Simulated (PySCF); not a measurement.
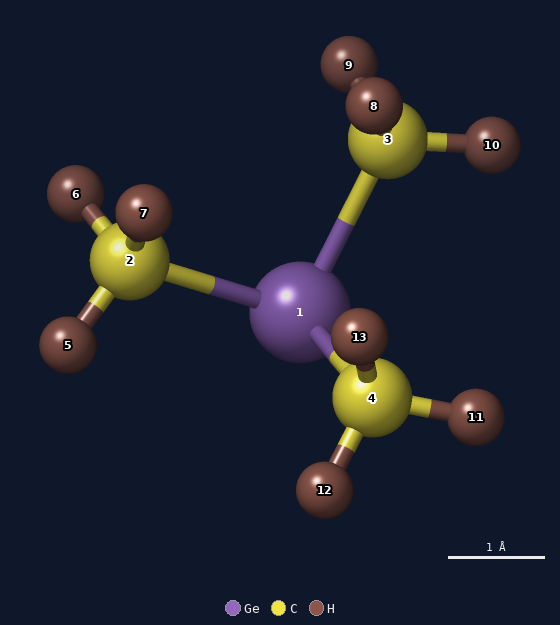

Fig. 1: The structure as given in the input (ball-and-stick view, seen at a tilt; atoms are numbered from 1 in the order of the input). Sticks mark near contacts.

Run report: C$_{3}$H$_{9}$Ge (charge −1), NMR shielding calculation

C$_{3}$H$_{9}$Ge, charge −1, computed with GIAO PBE0/pcSseg-1 NMR shielding, non-relativistic, gas phase (PySCF 2.14.0).

The geometry comes from this level: PBE0-D3(BJ)/def2-SVP. Figures and captions count atoms from 1; the log counts them from 0 in places.

The input
```
{"job": {"kind": "nmr", "xc": "PBE0", "basis": "pcSseg-1"}, "charge": -1, "multiplicity": 1}
Ge    -0.848275    -0.446892     0.625430
C     -1.167642     0.261596    -1.275340
C      0.808486    -1.549440     0.119535
C      0.223797     1.193301     1.239829
H     -1.899129     1.090630    -1.269875
H     -1.579112    -0.528603    -1.929990
H     -0.235525     0.636360    -1.742079
H      1.525040    -0.967149    -0.492511
H      0.524668    -2.448494    -0.458036
H      1.342254    -1.899891     1.022073
H      0.732276     0.994501     2.201238
H     -0.438656     2.064149     1.397986
H      0.997296     1.485840     0.502748
```

The first line tells a small driver script what to run in PySCF; the rest is the geometry in Å.

Hardware: 1 CPU thread, shared host.

Command:
```bash
OMP_NUM_THREADS=1 python <driver script> task.json out
```

What the program printed
```
coarse grid: 45208 points
cycle   1  E = -2195.9664574875  dE = -8.860e-01  |g| = 9.469e-01  |ddm| = 3.110e+00
cycle   2  E = -2195.9031135520  dE =  6.334e-02  |g| = 9.936e-01  |ddm| = 1.614e+00
cycle   3  E = -2196.0938796180  dE = -1.908e-01  |g| = 1.158e-01  |ddm| = 8.890e-01
cycle   4  E = -2196.0975691506  dE = -3.690e-03  |g| = 2.374e-02  |ddm| = 1.570e-01
cycle   5  E = -2196.0977016531  dE = -1.325e-04  |g| = 2.677e-03  |ddm| = 2.639e-02
cycle   6  E = -2196.0977022422  dE = -5.891e-07  |g| = 1.288e-03  |ddm| = 4.732e-03
final grid: 95016 points
cycle   7  E = -2196.0977218197  dE = -2.260e-08  |g| = 1.646e-03  |ddm| = 3.735e-03
cycle   8  E = -2196.0977217085  dE =  1.112e-07  |g| = 2.100e-03  |ddm| = 3.657e-03
cycle   9  E = -2196.0977222273  dE = -5.188e-07  |g| = 8.846e-05  |ddm| = 1.713e-03
cycle  10  E = -2196.0977222301  dE = -2.800e-09  |g| = 3.758e-06  |ddm| = 1.611e-04
cycle  11  E = -2196.0977222301  dE =  0.000e+00  |g| = 3.226e-06  |ddm| = 9.075e-06
```

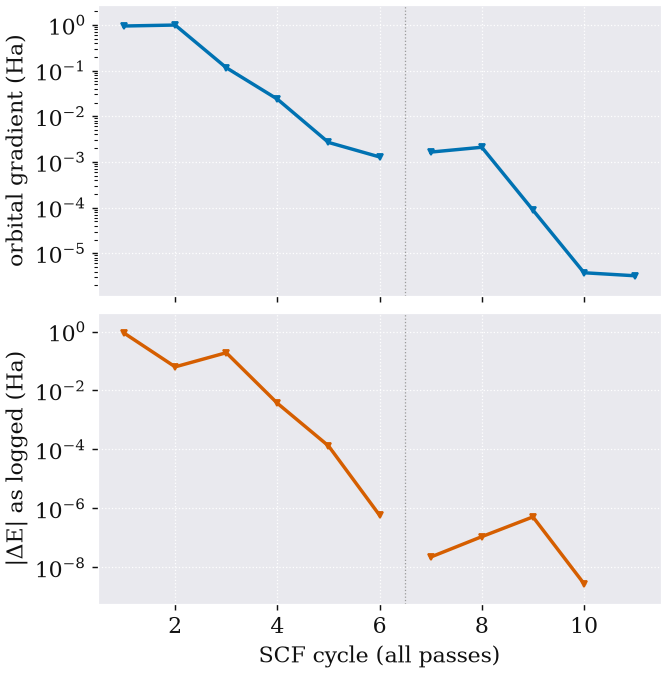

Fig. 2: Convergence of the self-consistent field: orbital gradient and size of the energy change against the SCF cycle. The dotted line marks the change from a coarse to the final integration grid. The first 6 cycles use a coarse grid, the final grid takes over at cycle 7, and the field converges after 11 cycles in all.

```
converged SCF energy = -2196.0977222301

GIAO shielding tensors (ppm)
atom      isotropic    diamagn.    paramagn.     s11        s22        s33       span
  0 Ge    1500.926    2752.275   -1251.349   1468.572   1469.015   1565.190     96.618
  1 C      169.177     248.612     -79.435    155.591    165.218    186.723     31.133
  2 C      169.179     248.609     -79.429    155.679    165.151    186.708     31.030
  3 C      169.239     248.615     -79.376    155.935    165.072    186.710     30.775
  4 H       31.747      31.248       0.499     27.878     28.838     38.526     10.647
  5 H       31.740      31.232       0.507     27.875     28.794     38.551     10.677
  6 H       31.971      31.881       0.089     28.939     29.841     37.132      8.193
  7 H       31.969      31.883       0.086     28.940     29.841     37.127      8.186
  8 H       31.742      31.236       0.505     27.874     28.815     38.536     10.662
  9 H       31.749      31.245       0.504     27.883     28.816     38.549     10.666
 10 H       31.753      31.256       0.497     27.883     28.842     38.534     10.651
 11 H       31.747      31.245       0.502     27.878     28.801     38.562     10.685
 12 H       31.965      31.887       0.078     28.933     29.836     37.127      8.194
```

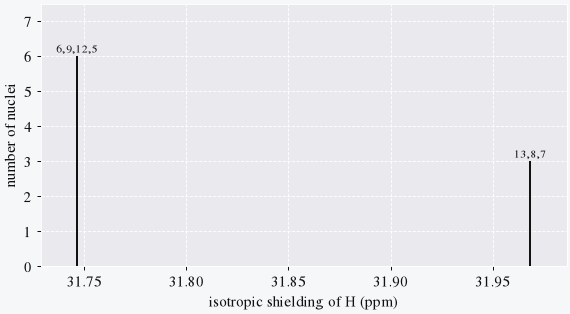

Fig. 3: Isotropic shieldings of the hydrogen nuclei in this fixed geometry, labelled by atom number; shielding grows to the right, so chemical shift grows to the left. The least shielded is H6 (31.7 ppm), the most shielded H7 (32.0 ppm).

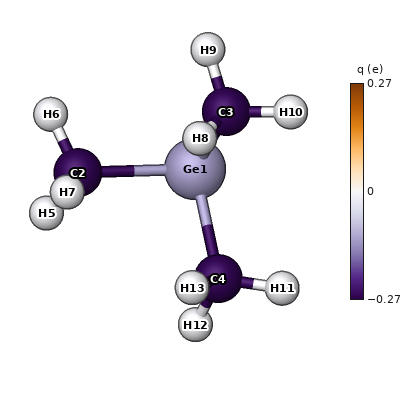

Fig. 4: Hirshfeld charges, as the colour of each atom (ball-and-stick view, seen at a tilt; atoms are numbered from 1 in the order of the input). By element: Ge −0.12, C −0.26 and H −0.01 e.

Summary

| quantity | value |
| --- | --- |
| outcome | converged |
| total energy | −2196.097722 hartree |
| HOMO | 0.36 eV |
| LUMO | 5.78 eV |
| isotropic shielding, Ge | 1500.9 ppm |
| isotropic shielding, C | 169.2 to 169.2 ppm |
| isotropic shielding, H | 31.7 to 32.0 ppm |
| wall time | 10 s |
| peak memory | 0.8 GiB |

Spin–orbit coupling is left out, which matters for the heavy atoms. The highest filled orbital lies above zero: either the extra electron isn't bound at this level, or the self-interaction error of the functional lifts the level.

Hardware used: one thread of Intel Xeon 6975P-C. The machine was shared with other jobs.
